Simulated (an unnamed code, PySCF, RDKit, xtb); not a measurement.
**Solving CH4KN, step by step**

Only the formula CH4KN is given. Aim: find the structure of lowest free energy at 298.15 K, then its properties.

The funnel: GFN2-xTB relaxations, single points with a density functional, relaxations at B3LYP/6-31G*, harmonic vibrations, and a last energy at a higher level. All values are calculated.

4 further runs of the same task are left out: 4 set aside as unsound or not needed.

### Step 1. Possible bonding patterns

All bonding patterns within simple valence rules are listed by program: one Lewis structure each, at most two rings and one unusual centre or charged pair. O–O, O–halogen and N–halogen bonds and N–N–N chains are not drawn. That gives 7 candidates.

```csv
label,SMILES,spin
c057,C[NH][K],singlet
c109,[CH2-][NH2+][K],singlet
c147,N[CH2][K],singlet
c153,[CH2+][K-][NH2],singlet
c263,C=[NH+][KH-],singlet
c515,[NH3+][CH-][K],singlet
c900,[CH2]1[NH2+][K-]1,singlet
```

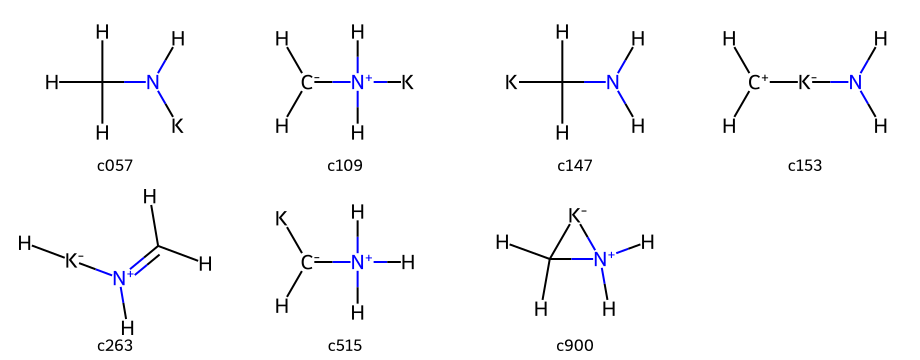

Structural formulas of the candidates.

Candidates are built by distance geometry, with a force field where one applies, in up to four conformers (letters a to d). 6 starts with atoms placed at random are added, to find patterns that the rules miss.

### Step 2. Search with GFN2-xTB

All 13 starts are relaxed the same way. One of them, c342 (atoms placed at random), in full:

Contents of start.xyz:

```xyz
7
c342
C      0.065540     1.359840    -0.164440
K      0.650320     0.578590     2.029870
N      0.509710    -1.912750     0.898620
H      0.895950    -0.960250     0.640510
H      0.189510    -0.121430    -0.081260
H     -1.244930     0.737220    -0.268240
H     -1.175460     1.941860    -0.025100
```

Launch:

```bash
$ xtb start.xyz --gfn 2 --opt
```

What it wrote, cut to the lines that bear on the results:

```text
* xtb version 6.7.1
[...]
          :  # basis functions                  16          :
[...]
          :  # electrons                        14          :
[...]
          :  Hamiltonian                  GFN2-xTB          :
[...]
          :  net charge                          0          :
          :  unpaired electrons                  0          :
[...]
   *** convergence criteria satisfied after 62 iterations ***
[...]
   *** GEOMETRY OPTIMIZATION CONVERGED AFTER 49 ITERATIONS ***
[...]
   *** convergence criteria satisfied after 3 iterations ***
[...]
         ::                     SUMMARY                     ::
         :::::::::::::::::::::::::::::::::::::::::::::::::::::
         :: total energy              -7.249629928037 Eh    ::
         :: gradient norm              0.000376786409 Eh/a0 ::
         :: HOMO-LUMO gap              0.377899753513 eV    ::
         ::.................................................::
         :: SCC energy                -7.327072289220 Eh    ::
         :: -> isotropic ES            0.069328325451 Eh    ::
         :: -> anisotropic ES          0.000301710481 Eh    ::
         :: -> anisotropic XC          0.007674924598 Eh    ::
         :: -> dispersion             -0.002467966852 Eh    ::
         :: repulsion energy           0.077442361183 Eh    ::
         :: add. restraining           0.000000000000 Eh    ::
         :: total charge               0.000000000000 e     ::
         :::::::::::::::::::::::::::::::::::::::::::::::::::::
[...]
         7        1.9987           -0.2627323              -7.1493 (HOMO)
         8        0.0013           -0.2488448              -6.7714 (LUMO)
[...]
     #   Z          covCN         q      C6AA      α(0)
     1   6          3.919     0.031    19.989     6.354
     2  19          1.031     0.533   159.915    40.428
     3   7          2.454    -0.558    35.268     8.819
     4   1          0.961     0.068     2.098     2.264
     5   1          0.923    -0.018     3.390     2.879
     6   1          0.922    -0.040     3.850     3.068
     7   1          0.925    -0.017     3.364     2.868
[...]
     #   Z sym  total        # sym  WBO       # sym  WBO       # sym  WBO
 ---------------------------------------------------------------------------
     1   6      3.995 --     3      1.071     7      0.985     5      0.972
                             6      0.966
     2  19      0.757 --     3      0.717
     3   7      2.795 --     1      1.071     4      0.976     2      0.717
     4   1      0.995 --     3      0.976
     5   1      1.000 --     1      0.972
     6   1      0.998 --     1      0.966
     7   1      1.000 --     1      0.985
 ---------------------------------------------------------------------------
[...]
molecular dipole:
                 x           y           z       tot (Debye)
 q only:        0.204       0.205       2.532
   full:        0.018       0.181       1.984       5.064
molecular quadrupole (traceless):
[...]
          | TOTAL ENERGY               -7.249629928037 Eh   |
          | GRADIENT NORM               0.000376786409 Eh/α |
          | HOMO-LUMO GAP               0.377899753513 eV   |
           -------------------------------------------------
[...]
```

### Step 3. What the search left

11 of the 13 relaxations converged; 3 ended on a minimum already found. 8 distinct structures remain:

```csv
label,start,SMILES after,spin,energy (kcal/mol),note
c263a,drawn,[CH2][NH][KH] ‡,singlet,0.0,
c057a,drawn and random,C[NH][K],singlet,3.5,
c900a,drawn and random,[NH2][CH2][K] ‡,singlet,17.2,
c147a,drawn,N[CH2][K],singlet,19.8,
c653,random,[CH][N].[H][H].[KH] ‡,singlet,27.0,fell apart
c361,random,[C][NH].[H][H].[KH] ‡,singlet,45.0,fell apart
c868,random,[H]1[N]2[CH][K]12.[H][H] ‡,singlet,54.1,fell apart
c515a,drawn,[NH3+][CH-][K],singlet,109.6,
```

‡ marks the bonded skeleton alone, with all bonds drawn single: no Lewis structure was assigned that passes a check against the bond lengths.

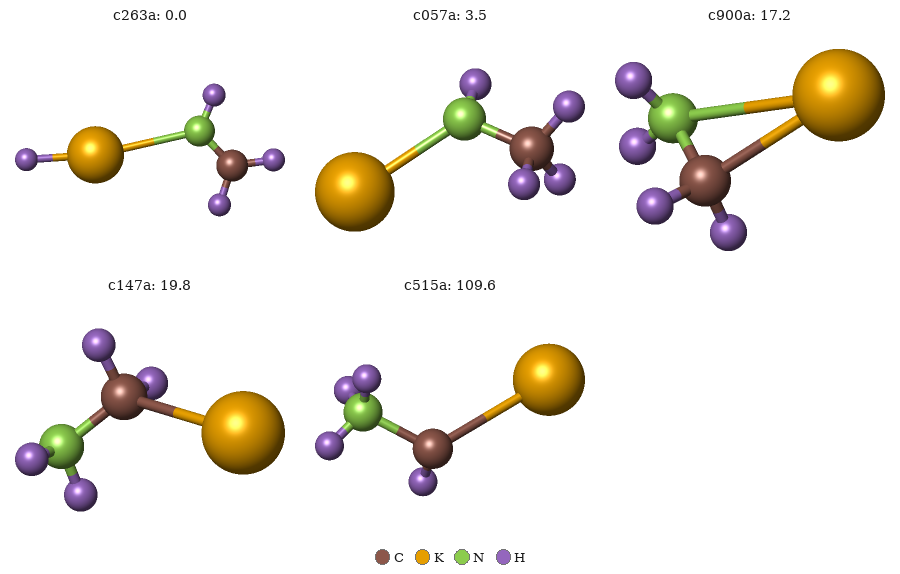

The 5 lowest minima that did not fall apart, with their GFN2-xTB energies in kcal/mol.

### Step 4. Screening with a density functional

A choice of the minima (the low ones first, few conformers of a pattern, up to a cap) and the lowest that fell apart get a single point at r2SCAN-D4/def2-SVP on the tight-binding geometry, and one at HF/STO-3G for comparison. The lowest singlets are also tried as triplets at the same geometry (label ending in t). The first, c263a:

Contents of input.yaml:

```yaml
basis:
  gaussian:
    orbitals: def2-SVP
crystal:
  periodic: [false, false, false]
  atoms:
    - {symbol: C, position_ang: [-0.051122, -3.013179, 0.385535]}
    - {symbol: K, position_ang: [-1.870727, -2.066509, -2.568507]}
    - {symbol: N, position_ang: [0.188057, -2.514060, -0.735779]}
    - {symbol: H, position_ang: [0.687650, -3.226252, 1.159220]}
    - {symbol: H, position_ang: [-1.072895, -3.264805, 0.633146]}
    - {symbol: H, position_ang: [1.168204, -2.300318, -0.901515]}
    - {symbol: H, position_ang: [-3.004098, -1.678997, -3.925944]}
hamiltonian:
  xc: r2scan
  dispersion: d4
scf:
  lower_state_search: off
```

Launch:

```bash
$ dft run input.yaml --threads 1 --pin off --max-ram 2610MiB --events-out events.jsonl --progress --plain --runs-dir runs
```

What it wrote, cut to the lines that bear on the results:

```text
Warning: RAYON_NUM_THREADS=1 ignored (pool sized by the plan → 1); use --threads N
Functional definition: r2SCAN
  name "r2SCAN"
[...]
838 factors; their error is unknown
[...]
mean field -18907.56672643 eV, -694.8402611874 hartree, gradient 6.5e-6 eV, S^2 0.000000; 0 other end points of the search recorded, 0 dependent functions left out
reference -18907.56674632 eV, -694.8402619181 hartree; 18, 18 occupied and 54, 54 virtual orbitals, 838 factors
Total energy: -18907.58725421 eV, -694.8410155691 hartree
Checks for a lower state left out: stability, starts, cluster_reference, orbital_swaps, neighbouring_geometries, increment
```

Wall time 2.4 s (1 thread of Arm Neoverse V1, shared host).

Relative energies in kcal/mol, each column from its lowest structure that stays in one piece:

```csv
label,SMILES,spin,GFN2-xTB,HF/STO-3G,r2SCAN-D4/def2-SVP
c057a,C[NH][K],singlet,3.5,0.0,0.0
c900a,[NH2][CH2][K] ‡,singlet,17.2,11.3,15.7
c147a,N[CH2][K],singlet,19.8,14.7,18.7
c057at,C[NH][K],triplet,–,–,28.8
c147at,N[CH2][K],triplet,–,–,30.8
c900at,[NH2][CH2][K] ‡,triplet,–,–,39.9
c263a,[CH2][NH][KH] ‡,singlet,0.0,52.6,40.6
c653,[CH][N].[H][H].[KH] ‡,singlet,27.0,86.1,63.8
```

‡ marks the bonded skeleton alone, with all bonds drawn single: no Lewis structure was assigned that passes a check against the bond lengths.

### Step 5. Relaxing the best candidates

3 candidates are relaxed at B3LYP/6-31G* (chosen among the lowest in one piece). The first, c057a:

Contents of input.yaml:

```yaml
crystal:
  periodic: [false, false, false]
  atoms:
    - {symbol: C, position_ang: [-0.564825, -1.979155, -0.487973]}
    - {symbol: K, position_ang: [-0.189432, -4.005097, -3.295026]}
    - {symbol: "N", position_ang: [-0.354926, -3.336118, -0.905737]}
    - {symbol: H, position_ang: [0.107755, -1.318506, -1.041007]}
    - {symbol: H, position_ang: [-1.596063, -1.596000, -0.627405]}
    - {symbol: H, position_ang: [-0.337841, -1.856909, 0.583169]}
    - {symbol: H, position_ang: [-0.963189, -3.907740, -0.317570]}
basis:
  gaussian: {orbitals: 6-31G_st_-spherical.json}
hamiltonian: {xc: {name: B3LYP}}
scf: {lower_state_search: off}
relax: {f_tol: 0.003}
```

The basis set 6-31G* is read from a file made from the Basis Set Exchange's data (not shown).

Launch:

```bash
$ dft run input.yaml --threads 1 --pin off --max-ram 2610MiB --events-out events.jsonl --progress --plain --runs-dir runs
```

What it wrote, cut to the lines that bear on the results:

```text
Warning: RAYON_NUM_THREADS=1 ignored (pool sized by the plan → 1); use --threads N
[...]
Functional definition: B3LYP
  name "B3LYP"
[...]
847 factors; integrals over basis functions are off by at most 4.1e-4 eV
[...]
mean field -18915.48282761 eV, -695.1311725398 hartree, gradient 2.4e-6 eV, S^2 0.000000; 0 other end points of the search recorded, 0 dependent functions left out
[...]
reference -18915.48317950 eV, -695.1311854718 hartree; 18, 18 occupied and 50, 50 virtual orbitals, 847 factors
relax step   1: F+E_penalty+E_count = -18915.48282761 eV  Δ(F+E_penalty+E_count) = +0.000e0 eV  max|allowed force component| = 1.024e0 eV/Å  Δτ_max = 0.0000 Å  (17 SCF iters, accepted)
[...]
relax step   4: F+E_penalty+E_count = -18915.62307446 eV  Δ(F+E_penalty+E_count) = -1.844e-2 eV  max|allowed force component| = 2.420e-1 eV/Å  Δτ_max = 0.0333 Å  (22 SCF iters, accepted)
[...]
relax step  12: F+E_penalty+E_count = -18915.62818699 eV  Δ(F+E_penalty+E_count) = -2.673e-6 eV  max|allowed force component| = 5.291e-4 eV/Å  Δτ_max = 0.0043 Å  (13 SCF iters, accepted)
Total energy: -18915.62852779 eV, -695.1365269227 hartree
Atom 0 at    -0.593472    -1.968290    -0.476928 Å, force     0.000173    -0.000089    -0.000529 eV/Å
Atom 1 at     0.144535    -4.155366    -3.151643 Å, force    -0.000130     0.000127     0.000251 eV/Å
Atom 2 at    -0.629287    -3.283659    -1.096742 Å, force     0.000083     0.000138     0.000350 eV/Å
Atom 3 at    -0.085365    -1.252835    -1.147471 Å, force    -0.000096     0.000021     0.000102 eV/Å
Atom 4 at    -1.588790    -1.520049    -0.268204 Å, force    -0.000006    -0.000027     0.000003 eV/Å
Atom 5 at    -0.037526    -1.916715     0.484015 Å, force    -0.000032    -0.000120     0.000015 eV/Å
Atom 6 at    -1.108615    -3.902611    -0.434577 Å, force     0.000009    -0.000049    -0.000192 eV/Å
Dipole moment:     0.443071    -0.673586    -1.268517 e Å
Checks for a lower state left out: stability, starts, cluster_reference, orbital_swaps, neighbouring_geometries, increment
```

It took 33 s on 1 thread of Arm Neoverse V1, shared host.

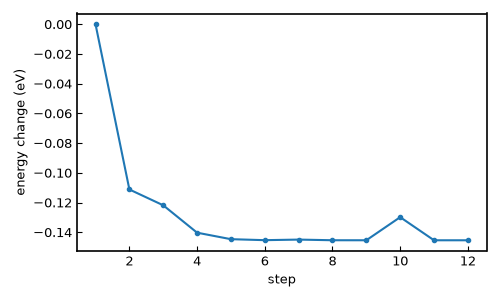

Energy along the run, all evaluated steps.

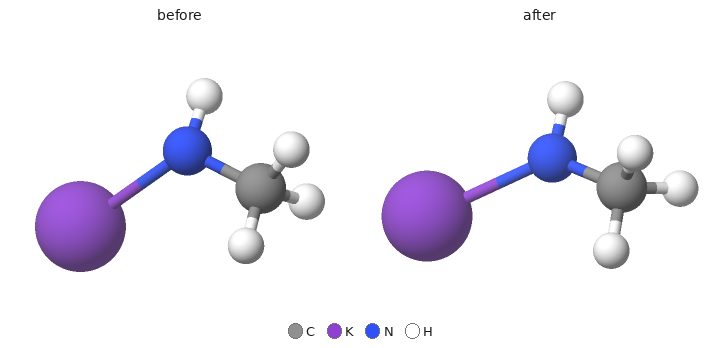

Before and after, at one scale.

After the run. Bond lengths: C1–N3 1.455 Å, K2–N3 2.362 Å, C1–H4 1.104 Å, C1–H5 1.111 Å, C1–H6 1.111 Å, N3–H7 1.025 Å. Angles: C1–N3–K2 134.1°, C1–N3–H7 106.4°, K2–N3–H7 119.5°, N3–C1–H4 109.8°, N3–C1–H5 115.0°, N3–C1–H6 115.0°, H4–C1–H5 105.4°, H4–C1–H6 105.4°, H5–C1–H6 105.5°.

### Step 6. After refinement

```csv
label,spin,r2SCAN-D4/def2-SVP (kcal/mol),"B3LYP/6-31G*, relaxed (kcal/mol)",time,note
c057a,singlet,0.0,0.0,33 s,
c900a,singlet,15.7,16.9,32 s,rearranged to [CH2]1[NH2][K]1 ‡
c147a,singlet,18.7,24.7,16 s,
```

‡ marks the bonded skeleton alone, with all bonds drawn single: no Lewis structure was assigned that passes a check against the bond lengths.

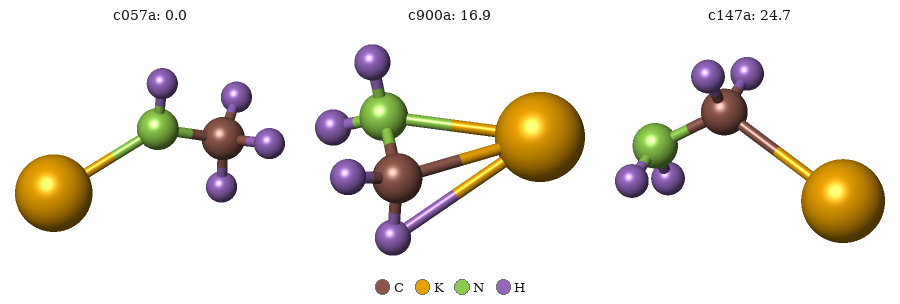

The relaxed structures, with energies at B3LYP/6-31G* in kcal/mol.

### Step 7. Harmonic analysis of the finalists

The lowest few in one piece go on as finalists. Harmonic vibrations at B3LYP/6-31G* test each finalist and give the zero-point energy and the thermal terms. The first, c057a:

Contents of input.yaml:

```yaml
crystal:
  periodic: [false, false, false]
  atoms:
    - symbol: C
      position_ang: [-0.593472, -1.968290, -0.476928]
    - symbol: K
      position_ang: [0.144535, -4.155366, -3.151643]
    - symbol: "N"
      position_ang: [-0.629287, -3.283659, -1.096742]
    - symbol: H
      position_ang: [-0.085365, -1.252835, -1.147471]
    - symbol: H
      position_ang: [-1.588790, -1.520049, -0.268204]
    - symbol: H
      position_ang: [-0.037526, -1.916715, 0.484015]
    - symbol: H
      position_ang: [-1.108615, -3.902611, -0.434577]
basis:
  gaussian:
    orbitals: 6-31G_st_-spherical.json
hamiltonian:
  xc: {name: B3LYP}
scf:
  lower_state_search: off
phonons: {}
```

The basis set 6-31G* is read from a file made from the Basis Set Exchange's data (not shown).

Launch:

```bash
$ dft run input.yaml --threads 1 --pin off --max-ram 2610MiB --events-out events.jsonl --progress --plain --runs-dir runs
```

What it wrote, cut to the lines that bear on the results:

```text
Warning: RAYON_NUM_THREADS=1 ignored (pool sized by the plan → 1); use --threads N
[... 2 set-up lines as earlier in the session ...]
[...]
847 factors; integrals over basis functions are off by at most 4.0e-4 eV
[...]
mean field -18915.62818676 eV, -695.1365143900 hartree, gradient 5.1e-6 eV, S^2 0.000000; 0 other end points of the search recorded, 0 dependent functions left out
[...]
reference -18915.62852750 eV, -695.1365269123 hartree; 18, 18 occupied and 50, 50 virtual orbitals, 847 factors
[...]
847 factors; integrals over basis functions are off by at most 4.0e-4 eV
mean field -18915.62803301 eV, -695.1365087398 hartree, gradient 1.9e-6 eV, S^2 0.000000; 0 other end points of the search recorded, 0 dependent functions left out
[...]
reference -18915.62837371 eV, -695.1365212604 hartree; 18, 18 occupied and 50, 50 virtual orbitals, 847 factors
[...]
847 factors; integrals over basis functions are off by at most 4.0e-4 eV
[...]
Total energy: -18915.62852750 eV, -695.1365269123 hartree
Atom 0 at    -0.593472    -1.968290    -0.476928 Å, force     0.000213    -0.000076    -0.000529 eV/Å
Atom 1 at     0.144535    -4.155366    -3.151643 Å, force    -0.000131     0.000119     0.000265 eV/Å
Atom 2 at    -0.629287    -3.283659    -1.096742 Å, force     0.000080     0.000160     0.000314 eV/Å
Atom 3 at    -0.085365    -1.252835    -1.147471 Å, force    -0.000094     0.000011     0.000088 eV/Å
Atom 4 at    -1.588790    -1.520049    -0.268204 Å, force    -0.000038    -0.000025     0.000023 eV/Å
Atom 5 at    -0.037526    -1.916715     0.484015 Å, force    -0.000046    -0.000135     0.000022 eV/Å
Atom 6 at    -1.108615    -3.902611    -0.434577 Å, force     0.000015    -0.000054    -0.000184 eV/Å
Dipole moment:     0.443072    -0.673587    -1.268517 e Å
Vibrations: 72.59 157.49 361.52 456.75 1043.71 1073.84 1124.04 1379.69 1482.09 1503.02 1544.94 2864.11 2874.02 2973.08 3380.96 cm⁻¹, zero-point energy 1.381918 eV
Checks for a lower state left out: stability, starts, cluster_reference, orbital_swaps, neighbouring_geometries, increment
```

Run time: 1.7 min. Hardware: 1 thread of Arm Neoverse V1, shared host.

### Step 8. Zero-point energy and free-energy terms

At 298.15 K and 1 atm, ideal gas, rigid rotor and harmonic oscillator:

```csv
label,SMILES,spin,point group,lowest mode (cm⁻¹),zero-point (kcal/mol),G − E (kcal/mol)
c057a,[CH3][NH][K] ‡,singlet,Cs,73,31.9,14.3
c900a,[CH2]1[NH2][K]1 ‡,singlet,C1,228,32.1,14.7
c147a,N[CH2][K],singlet,Cs,104,32.2,14.4
```

Chiral structures get −RT ln 2 for their mirror image.

‡ marks the bonded skeleton alone, with all bonds drawn single: no Lewis structure was assigned that passes a check against the bond lengths.

### Step 9. Last filter: a higher level

Each finalist gets a single point at CCSD(T)/def2-TZVPP.

c057a, CCSD(T)/def2-TZVPP:

Contents of input.yaml:

```yaml
crystal:
  periodic: [false, false, false]
  atoms:
    - {symbol: C, position_ang: [-0.593472, -1.968290, -0.476928]}
    - {symbol: K, position_ang: [0.144535, -4.155366, -3.151643]}
    - {symbol: "N", position_ang: [-0.629287, -3.283659, -1.096742]}
    - {symbol: H, position_ang: [-0.085365, -1.252835, -1.147471]}
    - {symbol: H, position_ang: [-1.588790, -1.520049, -0.268204]}
    - {symbol: H, position_ang: [-0.037526, -1.916715, 0.484015]}
    - {symbol: H, position_ang: [-1.108615, -3.902611, -0.434577]}
basis:
  gaussian: {orbitals: def2-TZVPP}
correlation: {method: ccsd_t, frozen_orbitals: {H: 0, C: 1, K: 5, "N": 1}}
```

Launch:

```bash
$ dft run input.yaml --threads 1 --pin off --max-ram 2610MiB --events-out events.jsonl --progress --plain --runs-dir runs
```

What it wrote, cut to the lines that bear on the results:

```text
Warning: RAYON_NUM_THREADS=1 ignored (pool sized by the plan → 1); use --threads N
Functional definition: HF
  name "HF"
[...]
1013 factors; integrals over basis functions are off by at most 1.0e-3 eV
[...]
mean field -18879.12389180 eV, -693.7950062939 hartree, gradient 2.8e-6 eV, S^2 0.000000; 0 other end points of the search recorded, 0 dependent functions left out
7 core orbitals not correlated: weight in the atoms' cores, before any rotation towards them, 1.000 or more for the frozen orbitals, at most 0.000 for the correlated occupied ones
reference -18879.12389180 eV, -693.7950062939 hartree; 11, 11 occupied and 133, 133 virtual orbitals, 1013 factors
second order -15.61316519 eV of doubles, -0.00000000 eV of singles
cycle   1  -16.01006783 eV  change   -4.0e-1 eV  update   7.8e-2
[...]
cycle  12  -16.38966031 eV  change   -2.7e-6 eV  update   5.7e-6
perturbative correction -0.52801425 eV, -0.0194041656 hartree
Total energy: -18896.04156635 eV, -694.4167193665 hartree
```

It took 42 s on 1 thread of Arm Neoverse V1, shared host; peak memory 1.1 GiB.

### Step 10. c900a at CCSD(T)/def2-TZVPP

Contents of input.yaml:

```yaml
crystal:
  periodic: [false, false, false]
  atoms:
    - {symbol: C, position_ang: [-0.614861, -3.286854, -0.642903]}
    - {symbol: K, position_ang: [-0.716787, -3.074618, -3.210954]}
    - {symbol: "N", position_ang: [-0.450634, -1.803092, -0.917230]}
    - {symbol: H, position_ang: [-1.688735, -3.432350, -0.430200]}
    - {symbol: H, position_ang: [-0.084760, -3.583645, 0.275508]}
    - {symbol: H, position_ang: [-0.870255, -1.210033, -0.191057]}
    - {symbol: H, position_ang: [0.545658, -1.585574, -0.872719]}
basis:
  gaussian:
    orbitals: def2-TZVPP
total_charge: 0
correlation:
  method: ccsd_t
  frozen_orbitals: {H: 0, C: 1, K: 5, "N": 1}
```

Launch:

```bash
$ dft run input.yaml --threads 1 --pin off --max-ram 2610MiB --events-out events.jsonl --progress --plain --runs-dir runs
```

What it wrote, cut to the lines that bear on the results:

```text
Warning: RAYON_NUM_THREADS=1 ignored (pool sized by the plan → 1); use --threads N
[... 2 set-up lines as earlier in the session ...]
[...]
1011 factors; integrals over basis functions are off by at most 1.1e-3 eV
[...]
mean field -18878.48089074 eV, -693.7713764408 hartree, gradient 9.2e-7 eV, S^2 0.000000; 0 other end points of the search recorded, 0 dependent functions left out
7 core orbitals not correlated: weight in the atoms' cores, before any rotation towards them, 1.000 or more for the frozen orbitals, at most 0.000 for the correlated occupied ones
reference -18878.48089074 eV, -693.7713764408 hartree; 11, 11 occupied and 133, 133 virtual orbitals, 1011 factors
second order -15.66147550 eV of doubles, -0.00000000 eV of singles
cycle   1  -16.09811190 eV  change   -4.4e-1 eV  update   7.3e-2
[...]
cycle  13  -16.46474907 eV  change   -3.9e-6 eV  update   8.5e-6
perturbative correction -0.53627208 eV, -0.0197076353 hartree
Total energy: -18895.48191189 eV, -694.3961524444 hartree
```

It took 44 s on 1 thread of Arm Neoverse V1, shared host; peak memory 1.1 GiB.

For c147a the log finds that unrestricted Hartree-Fock orbitals lie lower, a sign to watch the closed-shell reference there.

(Part 1 of 2 ends here.)
